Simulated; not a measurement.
The calculation's input:

```
crystal:
  periodic: [false, false, false]
  atoms:
    - {symbol: C, position_ang: [-0.017068, 1.356615, -1.180996]}
    - {symbol: N, position_ang: [0.115986, 0.905134, -0.014576]}
    - {symbol: Si, position_ang: [0.387756, -0.771057, 0.360649]}
    - {symbol: S, position_ang: [-1.256099, -1.545187, 1.468269]}
    - {symbol: H, position_ang: [0.027600, 0.740834, -2.093547]}
    - {symbol: H, position_ang: [-0.191409, 2.426665, -1.342893]}
    - {symbol: H, position_ang: [1.645054, -0.829840, 1.141812]}
    - {symbol: H, position_ang: [0.470099, -1.639913, -0.848031]}
    - {symbol: H, position_ang: [-1.093418, -0.689649, 2.492313]}
basis:
  gaussian: {orbitals: def2-TZVPP}
hamiltonian: {xc: pbe0, dispersion: d4}
output: {orbitals: {seedname: orbitals}}
```

Run with:

```sh
dft run in.yaml --threads 2 --pin off --events-out ev --progress --plain --max-ram 4352MiB
```

Geometry: PBE0-D4/def2-TZVP.

Computed with RKS PBE0-D4/def2-TZVPP.

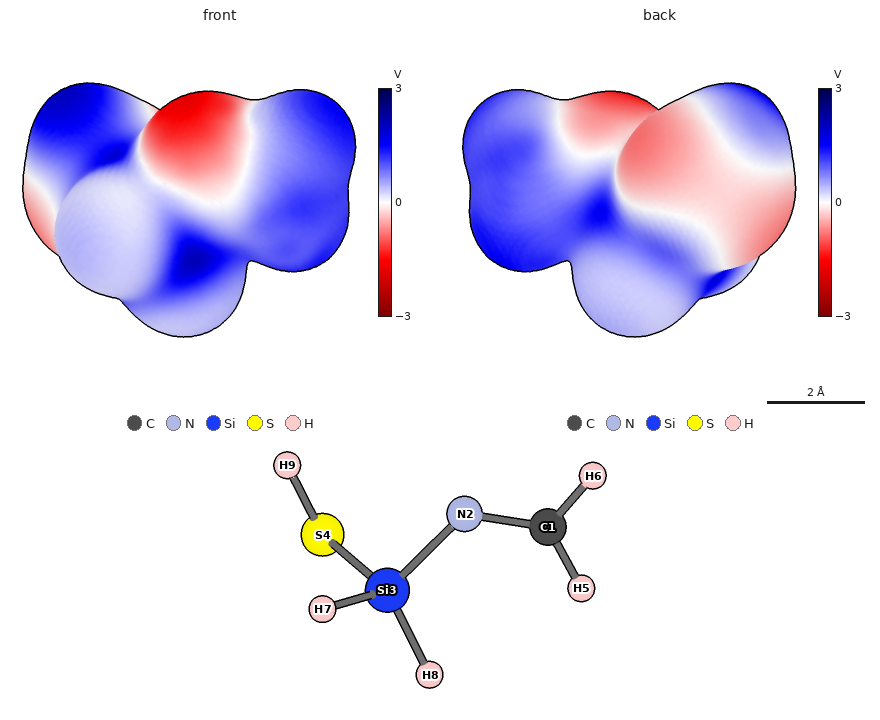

CH5NSSi. The molecular electrostatic potential painted on the density surface at 0.004 e/bohr³, seen from the front and from behind; red is negative and blue positive. The bare structure is drawn below in the same view.

Question: Describe the electrostatic potential map.

Answer: The most negative region (about −1.6 V) lies over N2, the most positive (about +2.0 V) over Si3 and H9. N2 is a likely acceptor of a hydrogen bond.

Time and hardware: the PBE0-D4/def2-TZVPP single point behind this (9 atoms in its input) needed 2.8 s on 2 threads of Intel Xeon Platinum 8488C. The host was shared, so the time is rough. The program was a development build.
